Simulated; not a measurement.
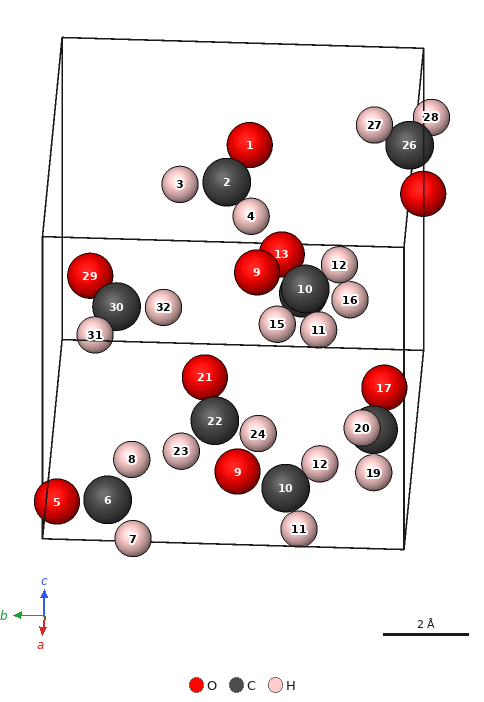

Figure 1. The starting structure (spheres-only view of the cell of the calculation, seen at an oblique angle; atoms are numbered from 1 in the order of the input).

## Molecular dynamics, with input and output: CH₂O (part 1 of 4)

The run: molecular dynamics of CH₂O (disordered cell, 32 atoms in the cell). Method and program: DFT PBE, scalar-relativistic, plane waves, PAW, no spin polarisation.

It belongs to a series of runs on one base structure; here: dynamics from the start. Figures and captions count atoms from 1; the log counts them from 0 in places.

**Input**
```yaml
accuracy: low
crystal:
  lattice:
    - [8.59253, 0.0, 0.0]
    - [0.0, 8.59253, 0.0]
    - [0.0, 0.0, 8.59253]
  atoms:
    - { symbol: O, position: [0.30586262, 0.46431124, 0.86470647] }
    - { symbol: C, position: [0.30470281, 0.52785272, 0.73884441] }
    - { symbol: H, position: [0.30480102, 0.65728798, 0.72697179] }
    - { symbol: H, position: [0.30370811, 0.46062758, 0.62762109] }
    - { symbol: O, position: [0.96675242, 0.96178027, 0.10273837] }
    - { symbol: C, position: [0.94056364, 0.82302639, 0.09595569] }
    - { symbol: H, position: [0.97584573, 0.75077428, -0.00635039] }
    - { symbol: H, position: [0.87775584, 0.75978869, 0.19064397] }
    - { symbol: O, position: [0.96863606, 0.46216317, 0.22109152] }
    - { symbol: C, position: [0.99301215, 0.32767088, 0.18707524] }
    - { symbol: H, position: [1.01000714, 0.28986735, 0.0640347] }
    - { symbol: H, position: [1.00114933, 0.23267313, 0.27608844] }
    - { symbol: O, position: [0.69244582, 0.35478088, 0.76131142] }
    - { symbol: C, position: [0.68964918, 0.29510531, 0.63286995] }
    - { symbol: H, position: [0.68511714, 0.36748771, 0.52502569] }
    - { symbol: H, position: [0.69173829, 0.16620551, 0.61776195] }
    - { symbol: O, position: [0.55319939, 0.07855544, 0.23862155] }
    - { symbol: C, position: [0.55661095, 0.10827988, 0.10069418] }
    - { symbol: H, position: [0.66593089, 0.10184115, 0.03089477] }
    - { symbol: H, position: [0.45070206, 0.14553509, 0.03496927] }
    - { symbol: O, position: [0.57094947, 0.57416, 0.26647934] }
    - { symbol: C, position: [0.57794147, 0.54611508, 0.12873717] }
    - { symbol: H, position: [0.59964029, 0.63761555, 0.03893023] }
    - { symbol: H, position: [0.56219869, 0.42683958, 0.08017926] }
    - { symbol: O, position: [0.15024317, -0.00705999, 0.61761468] }
    - { symbol: C, position: [0.09503457, 0.03336378, 0.74064335] }
    - { symbol: H, position: [0.01462617, 0.13502393, 0.75080709] }
    - { symbol: H, position: [0.12119854, -0.02831302, 0.85204073] }
    - { symbol: O, position: [0.70266851, 0.88411632, 0.67855581] }
    - { symbol: C, position: [0.6732278, 0.81283106, 0.5597413] }
    - { symbol: H, position: [0.6489485, 0.87358529, 0.44794798] }
    - { symbol: H, position: [0.66860833, 0.68320838, 0.55848909] }
basis:
  ecutwfc: 420.0
kpoints:
  mp_grid: { grid: [1, 1, 1] }
hamiltonian:
  xc: pbe
scf:
  occupations: { method: fermi_dirac, width: 0.05 }
  lower_state_search: "off"
md:
  timestep: 0.5
  n_steps: 300
  ensemble: nvt_langevin
  temperature: 250.0
  initial_velocities: maxwell_boltzmann
  seed: 664857
  friction: 0.02
```

Machine: 1 thread of Arm Neoverse V2, 24 GiB of memory available, shared host.

Launch command:
```bash
dft run input.yaml --threads 1 --pin off --max-ram 3072MiB --backend cpu --events-out ev --progress --plain --runs-dir out
```

**The program's output**
```
Warning: md: disabling space-group detection — thermal motion breaks the input geometry's symmetry, so no spatial operation reduces the k-mesh or symmetrises the density; time reversal is kept, so that k and −k are solved as one point where they differ and the mesh holds both, and exact exchange and, on two spinor components, a DFT+U term hold to it where the run has them: on two components no moment then forms, and a state that bears one, which a typed moment (crystal.atoms[].spin; refused beside efield: under a hybrid functional) reaches, can lie lower, under hf by electronvolts; crystal.symmetry.detect: false (a key that needs symmetry detection or time reversal refuses this as the deck is read) with time_reversal: false beside it drops time reversal too
Engine: dft, aarch64-unknown-linux-gnu
Pseudopotentials: kind: paw
Pseudopotential: O, paw, valence charge 6, recommended cutoff 420 eV (normal), O.paw
Pseudopotential: C, paw, valence charge 4, recommended cutoff 420 eV (normal), C.paw
Pseudopotential: H, paw, valence charge 1, recommended cutoff 420 eV (normal), H.paw
Functional definition: PBE
  parameter kappa = 0.804
  parameter beta = 0.06672455060314922
  exchange = pbe_x(kappa = kappa, mu = beta*pi^2/3)
  correlation = pbe_c(beta = beta)
Crystal: 32 atoms, lattice volume = 634.400 Å³
Basis set: ecut = 420 eV, 12533 PW (Γ), exchange–correlation on 120×120×120 points (8 copies of the dense FFT grid, shifted against one another)
Bands: 80, of which v1, the nominal top of the filled ones, is band 48 counted from 1 (47 counted from 0)
Symmetry: 1 space group operations
k-points: 1
Non-local potential: O, projectors of the file, l = 0: 2, l = 1: 2, l = 2: 1
Non-local potential: C, projectors of the file, l = 0: 2, l = 1: 2, l = 2: 1
Non-local potential: H, projectors of the file, l = 0: 2, l = 1: 1
PAW form: soft (Blöchl's): semilocal exchange-correlation on the pseudo side does not see the compensation charge
PAW one-centre angular grid: O, 110 points (default); XC on 64 Gauss nodes
PAW one-centre angular grid: C, 110 points (default); XC on 64 Gauss nodes
PAW one-centre angular grid: H, 110 points (default); XC on 64 Gauss nodes
Initial density: superposition of atomic densities (neutral atoms: chi_scale 0, normalization atom), corrected by the library's trained network
Initial wavefunctions: pseudopotential atomic-orbital guess
Functional: x = pbe(κ = 0.804, μ = 0.2195149727645171), c = pbe(β = 0.06672455060314922)
SCF iter   1: F=—  HF=-6792.028306 eV  |F-HF|=—  |Δ(HF+E_count)|=         —  Δρ=6.91e-3  dr2=1.73e-1  ethr=1.77e-3  ⟨swp⟩=6.0  Hψ=345  notcnv=0  defer=15
preconditioner: auto → Resta (q_TF=auto, 1.992 Å⁻¹)  ε∞=2.3  [insulator: Δε(μ)=3.165 eV  Ē_g=11.768 eV  σ=0.050 eV  W_gap=1.00  n_scr=80 (ndim 8)  ℏωp=13.2 eV  f_vac=0.420  D(μ)=0.00/eV (n_scr^D=0)  ε∞_Penn≈2.3  vacuum switching on, ρ_ref=1.0e-2 e/Å³]
SCF iter   2: F=—  HF=-6792.008753 eV  |F-HF|=—  |Δ(HF+E_count)|=   1.96e-2  Δρ=3.93e-3  dr2=5.04e-2  ethr=1.80e-4  ⟨swp⟩=2.0  Hψ=145  notcnv=0  defer=24
SCF iter   3: F=—  HF=-6792.005910 eV  |F-HF|=—  |Δ(HF+E_count)|=   2.84e-3  Δρ=1.83e-3  dr2=1.78e-2  ethr=5.25e-5  ⟨swp⟩=2.0  Hψ=110  notcnv=0  defer=24
SCF iter   4: F=—  HF=-6792.003594 eV  |F-HF|=—  |Δ(HF+E_count)|=   2.32e-3  Δρ=2.44e-4  dr2=2.80e-4  ethr=1.86e-5  ⟨swp⟩=2.0  Hψ=98  notcnv=0  defer=24
SCF iter   5: F=—  HF=-6792.003702 eV  |F-HF|=—  |Δ(HF+E_count)|=   1.08e-4  Δρ=1.11e-4  dr2=6.72e-5  ethr=2.92e-7  ⟨swp⟩=2.0  Hψ=101  notcnv=0  defer=24
SCF iter   6: F=—  HF=-6792.003678 eV  |F-HF|=—  |Δ(HF+E_count)|=   2.44e-5  Δρ=8.13e-5  dr2=3.72e-5  ethr=7.00e-8  ⟨swp⟩=2.0  Hψ=101  notcnv=0  defer=24
SCF iter   7: F=—  HF=-6792.003676 eV  |F-HF|=—  |Δ(HF+E_count)|=   1.05e-6  Δρ=1.36e-5  dr2=9.27e-7  ethr=3.88e-8  ⟨swp⟩=2.0  Hψ=101  notcnv=0  defer=24
SCF iter   8: F=—  HF=-6792.003624 eV  |F-HF|=—  |Δ(HF+E_count)|=   5.23e-5  Δρ=5.09e-6  dr2=1.39e-7  ethr=9.65e-10  ⟨swp⟩=2.0  Hψ=103  notcnv=0  defer=24
SCF iter   9: F=-6792.003624 eV  HF=-6792.003624 eV  |F-HF|=1.03e-8  |Δ(HF+E_count)|=   9.94e-9  Δρ=1.85e-6  dr2=1.89e-8  ethr=3.33e-11  ⟨swp⟩=5.0  Hψ=245  notcnv=0
SCF 1 converged in 9 iterations: F = -6792.003624 eV  dr2 = 1.89e-8
  greatest PAW one-centre occupation: 0.880 electrons in one spin orbital (limit 2), on the O atom at site 24 (counted from 0), in its partial waves of l = 0
md step     0: t =     0.00 fs  T =   242.2 K  F+E_penalty+E_count = -6792.00362411 eV  E_kin = 1.001765 eV  (9 SCF iters)
Initial density: handed on by an earlier stage of this run
Initial wavefunctions: those handed on with the density
iter 1 solved again at ethr=7.99e-6 eV; its pass at ethr=3.10e-3 eV (dr2=7.67e-3 eV) is discarded
SCF iter   1: F=—  HF=-6791.991089 eV  |F-HF|=—  |Δ(HF+E_count)|=         —  Δρ=1.70e-3  dr2=9.16e-3  ethr=7.99e-6  ⟨swp⟩=4.0  Hψ=352  notcnv=0
preconditioner: auto → Resta (q_TF=auto, 1.992 Å⁻¹)  ε∞=2.3  [insulator: Δε(μ)=3.070 eV  Ē_g=11.718 eV  σ=0.050 eV  W_gap=1.00  n_scr=80 (ndim 8)  ℏωp=13.2 eV  f_vac=0.429  D(μ)=0.00/eV (n_scr^D=0)  ε∞_Penn≈2.3]
SCF iter   2: F=—  HF=-6791.989296 eV  |F-HF|=—  |Δ(HF+E_count)|=   1.79e-3  Δρ=8.01e-4  dr2=1.90e-3  ethr=7.99e-6  ⟨swp⟩=2.0  Hψ=107  notcnv=0
SCF iter   3: F=—  HF=-6791.989139 eV  |F-HF|=—  |Δ(HF+E_count)|=   1.57e-4  Δρ=4.26e-4  dr2=8.12e-4  ethr=1.98e-6  ⟨swp⟩=2.0  Hψ=127  notcnv=0
SCF iter   4: F=—  HF=-6791.988984 eV  |F-HF|=—  |Δ(HF+E_count)|=   1.56e-4  Δρ=6.71e-5  dr2=1.95e-5  ethr=8.46e-7  ⟨swp⟩=2.0  Hψ=124  notcnv=0
SCF iter   5: F=—  HF=-6791.988892 eV  |F-HF|=—  |Δ(HF+E_count)|=   9.15e-5  Δρ=2.04e-5  dr2=2.73e-6  ethr=2.03e-8  ⟨swp⟩=2.0  Hψ=104  notcnv=0
SCF iter   6: F=—  HF=-6791.988893 eV  |F-HF|=—  |Δ(HF+E_count)|=   3.97e-7  Δρ=1.87e-5  dr2=2.14e-6  ethr=2.84e-9  ⟨swp⟩=2.0  Hψ=128  notcnv=0
SCF iter   7: F=—  HF=-6791.988892 eV  |F-HF|=—  |Δ(HF+E_count)|=   3.63e-7  Δρ=3.12e-6  dr2=7.13e-8  ethr=2.23e-9  ⟨swp⟩=2.0  Hψ=103  notcnv=0
SCF iter   8: F=-6791.988892 eV  HF=-6791.988892 eV  |F-HF|=7.93e-9  |Δ(HF+E_count)|=   1.01e-8  Δρ=1.37e-6  dr2=1.17e-8  ethr=3.33e-11  ⟨swp⟩=4.0  Hψ=220  notcnv=0
SCF 2 converged in 8 iterations: F = -6791.988892 eV  dr2 = 1.17e-8
md step     1: t =     0.50 fs  T =   232.9 K  F+E_penalty+E_count = -6791.98889235 eV  E_kin = 0.963503 eV  (8 SCF iters)
[... from here on the SCF iterations and repeated set-up lines of each step are left out, up to the last step ...]
md step     2: t =     1.00 fs  T =   212.9 K  F+E_penalty+E_count = -6791.95263094 eV  E_kin = 0.880688 eV  (8 SCF iters)
md step     3: t =     1.50 fs  T =   202.0 K  F+E_penalty+E_count = -6791.90313817 eV  E_kin = 0.835703 eV  (8 SCF iters)
md step     4: t =     2.00 fs  T =   184.8 K  F+E_penalty+E_count = -6791.84766074 eV  E_kin = 0.764392 eV  (8 SCF iters)
md step     5: t =     2.50 fs  T =   171.0 K  F+E_penalty+E_count = -6791.79496276 eV  E_kin = 0.707150 eV  (6 SCF iters)
md step     6: t =     3.00 fs  T =   156.3 K  F+E_penalty+E_count = -6791.75129222 eV  E_kin = 0.646427 eV  (6 SCF iters)
md step     7: t =     3.50 fs  T =   147.7 K  F+E_penalty+E_count = -6791.72236189 eV  E_kin = 0.610757 eV  (6 SCF iters)
md step     8: t =     4.00 fs  T =   144.4 K  F+E_penalty+E_count = -6791.70993325 eV  E_kin = 0.597363 eV  (6 SCF iters)
md step     9: t =     4.50 fs  T =   145.2 K  F+E_penalty+E_count = -6791.70834987 eV  E_kin = 0.600683 eV  (6 SCF iters)
md step    10: t =     5.00 fs  T =   144.1 K  F+E_penalty+E_count = -6791.71298952 eV  E_kin = 0.596011 eV  (8 SCF iters)
md step    11: t =     5.50 fs  T =   150.5 K  F+E_penalty+E_count = -6791.71927370 eV  E_kin = 0.622332 eV  (7 SCF iters)
md step    12: t =     6.00 fs  T =   158.2 K  F+E_penalty+E_count = -6791.72099318 eV  E_kin = 0.654401 eV  (6 SCF iters)
md step    13: t =     6.50 fs  T =   165.6 K  F+E_penalty+E_count = -6791.71679076 eV  E_kin = 0.685145 eV  (6 SCF iters)
md step    14: t =     7.00 fs  T =   167.0 K  F+E_penalty+E_count = -6791.70703683 eV  E_kin = 0.690671 eV  (6 SCF iters)
md step    15: t =     7.50 fs  T =   153.9 K  F+E_penalty+E_count = -6791.69403268 eV  E_kin = 0.636761 eV  (6 SCF iters)
md step    16: t =     8.00 fs  T =   156.8 K  F+E_penalty+E_count = -6791.68664756 eV  E_kin = 0.648574 eV  (6 SCF iters)
md step    17: t =     8.50 fs  T =   159.4 K  F+E_penalty+E_count = -6791.69178962 eV  E_kin = 0.659373 eV  (6 SCF iters)
md step    18: t =     9.00 fs  T =   161.7 K  F+E_penalty+E_count = -6791.71094795 eV  E_kin = 0.668829 eV  (6 SCF iters)
md step    19: t =     9.50 fs  T =   166.3 K  F+E_penalty+E_count = -6791.74154042 eV  E_kin = 0.687748 eV  (6 SCF iters)
md step    20: t =    10.00 fs  T =   161.9 K  F+E_penalty+E_count = -6791.77830316 eV  E_kin = 0.669682 eV  (8 SCF iters)
md step    21: t =    10.50 fs  T =   158.1 K  F+E_penalty+E_count = -6791.81614919 eV  E_kin = 0.654004 eV  (6 SCF iters)
md step    22: t =    11.00 fs  T =   172.0 K  F+E_penalty+E_count = -6791.85206531 eV  E_kin = 0.711607 eV  (6 SCF iters)
md step    23: t =    11.50 fs  T =   185.4 K  F+E_penalty+E_count = -6791.87682042 eV  E_kin = 0.766769 eV  (6 SCF iters)
md step    24: t =    12.00 fs  T =   187.2 K  F+E_penalty+E_count = -6791.88205643 eV  E_kin = 0.774256 eV  (6 SCF iters)
md step    25: t =    12.50 fs  T =   189.8 K  F+E_penalty+E_count = -6791.87015664 eV  E_kin = 0.785180 eV  (6 SCF iters)
md step    26: t =    13.00 fs  T =   192.1 K  F+E_penalty+E_count = -6791.84610712 eV  E_kin = 0.794506 eV  (6 SCF iters)
md step    27: t =    13.50 fs  T =   191.9 K  F+E_penalty+E_count = -6791.81174647 eV  E_kin = 0.793636 eV  (6 SCF iters)
md step    28: t =    14.00 fs  T =   186.9 K  F+E_penalty+E_count = -6791.77272861 eV  E_kin = 0.773102 eV  (5 SCF iters)
md step    29: t =    14.50 fs  T =   182.3 K  F+E_penalty+E_count = -6791.74156842 eV  E_kin = 0.754023 eV  (6 SCF iters)
md step    30: t =    15.00 fs  T =   174.9 K  F+E_penalty+E_count = -6791.72814562 eV  E_kin = 0.723510 eV  (8 SCF iters)
md step    31: t =    15.50 fs  T =   178.5 K  F+E_penalty+E_count = -6791.72976750 eV  E_kin = 0.738422 eV  (6 SCF iters)
md step    32: t =    16.00 fs  T =   174.8 K  F+E_penalty+E_count = -6791.74147053 eV  E_kin = 0.723145 eV  (6 SCF iters)
md step    33: t =    16.50 fs  T =   179.2 K  F+E_penalty+E_count = -6791.75863633 eV  E_kin = 0.741077 eV  (5 SCF iters)
md step    34: t =    17.00 fs  T =   172.4 K  F+E_penalty+E_count = -6791.77386456 eV  E_kin = 0.713099 eV  (6 SCF iters)
md step    35: t =    17.50 fs  T =   183.3 K  F+E_penalty+E_count = -6791.78109265 eV  E_kin = 0.758354 eV  (6 SCF iters)
md step    36: t =    18.00 fs  T =   185.8 K  F+E_penalty+E_count = -6791.77763473 eV  E_kin = 0.768723 eV  (6 SCF iters)
md step    37: t =    18.50 fs  T =   196.0 K  F+E_penalty+E_count = -6791.76491703 eV  E_kin = 0.810527 eV  (7 SCF iters)
md step    38: t =    19.00 fs  T =   181.5 K  F+E_penalty+E_count = -6791.74576400 eV  E_kin = 0.750720 eV  (6 SCF iters)
md step    39: t =    19.50 fs  T =   176.4 K  F+E_penalty+E_count = -6791.72651258 eV  E_kin = 0.729827 eV  (6 SCF iters)
md step    40: t =    20.00 fs  T =   190.2 K  F+E_penalty+E_count = -6791.71062200 eV  E_kin = 0.786831 eV  (7 SCF iters)
md step    41: t =    20.50 fs  T =   194.0 K  F+E_penalty+E_count = -6791.69804703 eV  E_kin = 0.802522 eV  (5 SCF iters)
md step    42: t =    21.00 fs  T =   192.1 K  F+E_penalty+E_count = -6791.69147927 eV  E_kin = 0.794436 eV  (5 SCF iters)
md step    43: t =    21.50 fs  T =   198.5 K  F+E_penalty+E_count = -6791.68919824 eV  E_kin = 0.821078 eV  (6 SCF iters)
md step    44: t =    22.00 fs  T =   186.8 K  F+E_penalty+E_count = -6791.68481816 eV  E_kin = 0.772712 eV  (5 SCF iters)
md step    45: t =    22.50 fs  T =   182.8 K  F+E_penalty+E_count = -6791.67569345 eV  E_kin = 0.756122 eV  (5 SCF iters)
md step    46: t =    23.00 fs  T =   189.2 K  F+E_penalty+E_count = -6791.66634291 eV  E_kin = 0.782460 eV  (5 SCF iters)
md step    47: t =    23.50 fs  T =   182.5 K  F+E_penalty+E_count = -6791.66097901 eV  E_kin = 0.754890 eV  (6 SCF iters)
md step    48: t =    24.00 fs  T =   188.7 K  F+E_penalty+E_count = -6791.66048490 eV  E_kin = 0.780675 eV  (5 SCF iters)
md step    49: t =    24.50 fs  T =   197.9 K  F+E_penalty+E_count = -6791.66567193 eV  E_kin = 0.818660 eV  (5 SCF iters)
md step    50: t =    25.00 fs  T =   204.0 K  F+E_penalty+E_count = -6791.67146798 eV  E_kin = 0.843765 eV  (8 SCF iters)
md step    51: t =    25.50 fs  T =   206.7 K  F+E_penalty+E_count = -6791.67455107 eV  E_kin = 0.854909 eV  (5 SCF iters)
md step    52: t =    26.00 fs  T =   197.6 K  F+E_penalty+E_count = -6791.67935514 eV  E_kin = 0.817150 eV  (6 SCF iters)
md step    53: t =    26.50 fs  T =   193.6 K  F+E_penalty+E_count = -6791.68756018 eV  E_kin = 0.800816 eV  (6 SCF iters)
md step    54: t =    27.00 fs  T =   195.4 K  F+E_penalty+E_count = -6791.70052455 eV  E_kin = 0.808295 eV  (5 SCF iters)
md step    55: t =    27.50 fs  T =   203.6 K  F+E_penalty+E_count = -6791.71625792 eV  E_kin = 0.842024 eV  (6 SCF iters)
md step    56: t =    28.00 fs  T =   214.4 K  F+E_penalty+E_count = -6791.73179925 eV  E_kin = 0.886959 eV  (6 SCF iters)
md step    57: t =    28.50 fs  T =   213.2 K  F+E_penalty+E_count = -6791.74306921 eV  E_kin = 0.881754 eV  (6 SCF iters)
md step    58: t =    29.00 fs  T =   203.0 K  F+E_penalty+E_count = -6791.74639123 eV  E_kin = 0.839509 eV  (6 SCF iters)
md step    59: t =    29.50 fs  T =   198.7 K  F+E_penalty+E_count = -6791.74267499 eV  E_kin = 0.822054 eV  (6 SCF iters)
md step    60: t =    30.00 fs  T =   193.8 K  F+E_penalty+E_count = -6791.73404256 eV  E_kin = 0.801634 eV  (7 SCF iters)
md step    61: t =    30.50 fs  T =   187.7 K  F+E_penalty+E_count = -6791.71948090 eV  E_kin = 0.776486 eV  (5 SCF iters)
md step    62: t =    31.00 fs  T =   183.1 K  F+E_penalty+E_count = -6791.69837669 eV  E_kin = 0.757554 eV  (5 SCF iters)
md step    63: t =    31.50 fs  T =   181.5 K  F+E_penalty+E_count = -6791.67548409 eV  E_kin = 0.750828 eV  (5 SCF iters)
md step    64: t =    32.00 fs  T =   183.2 K  F+E_penalty+E_count = -6791.65506636 eV  E_kin = 0.757764 eV  (6 SCF iters)
md step    65: t =    32.50 fs  T =   177.7 K  F+E_penalty+E_count = -6791.63451511 eV  E_kin = 0.734937 eV  (5 SCF iters)
md step    66: t =    33.00 fs  T =   175.4 K  F+E_penalty+E_count = -6791.61505917 eV  E_kin = 0.725693 eV  (6 SCF iters)
md step    67: t =    33.50 fs  T =   168.3 K  F+E_penalty+E_count = -6791.59977130 eV  E_kin = 0.696190 eV  (6 SCF iters)
md step    68: t =    34.00 fs  T =   168.5 K  F+E_penalty+E_count = -6791.59082012 eV  E_kin = 0.697027 eV  (6 SCF iters)
md step    69: t =    34.50 fs  T =   168.9 K  F+E_penalty+E_count = -6791.59150782 eV  E_kin = 0.698521 eV  (5 SCF iters)
md step    70: t =    35.00 fs  T =   178.0 K  F+E_penalty+E_count = -6791.60124280 eV  E_kin = 0.736161 eV  (7 SCF iters)
md step    71: t =    35.50 fs  T =   175.4 K  F+E_penalty+E_count = -6791.61306225 eV  E_kin = 0.725329 eV  (6 SCF iters)
md step    72: t =    36.00 fs  T =
[...]
SCF 301 converged in 8 iterations: F = -6791.434894 eV  dr2 = 1.59e-8
md step   300: t =   150.00 fs  T =   264.1 K  F+E_penalty+E_count = -6791.43489401 eV  E_kin = 1.092339 eV  (8 SCF iters)
```

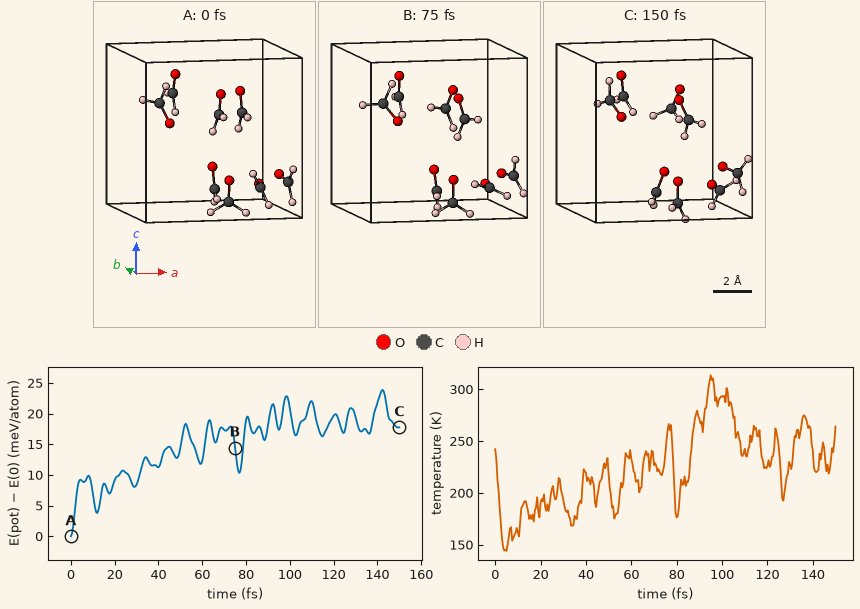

Figure 2. Frames of the molecular dynamics (ball-and-stick, simulation cell, seen slightly off an axis) above the curves, on which the letters mark them. The trajectory kept here has 301 frames over 150 fs. The temperature starts at 242 K, ranges from 144 to 313 K and averages 249 K over the second half. The potential energy ends 17.8 meV/atom above its first value. With the common drift removed, the root-mean-square displacement is 0.94 Å, and H20 has moved furthest (2.06 Å).

```
SCF converged after 8 iterations
Free energy (F): -6791.434894 eV
Harris-Foulkes:  -6791.434894 eV  (|F-HF|=8.26e-9)
Internal energy: -6791.434894 eV  (E = F + TS)
E sigma→0 (E₀):  -6791.434894 eV
Fermi energy:    -1.658641 eV
--- Per-component energies (eV) ---
  E_band       = -1033.765049
  E_kinetic    = 2310.734705
  E_local      = -8488.026487  (includes V_loc(G=0)·N_el)
  E_nonlocal   = 635.836349
  E_hartree    = 3120.966744
  E_xc         = -1096.831637
  E_vxc        = -1383.953091  (∫ρ·V_xc dr)
  E_paw        = -2067.492456  (= ΣΔE_a)
  E_vpaw       = -350.287961  (= ΣTr[D̂ρ^β])
  E_aug_tail   = -0.002052  (compensation charges beyond the density's cutoff)
  E_ewald      = -1206.620060
  E_smearing   = -0.000000  (= −TS)
  E_closure    = 0.000000  (closes the sum)
  Σ components = -6791.434894   (vs F -6791.434894, Δ=0.00e0)
```

Timing: the PBE dynamics run behind this (32 atoms in its input) needed 12 min of wall time on one thread of Arm Neoverse V2. The machine was shared, and the program was a development build.
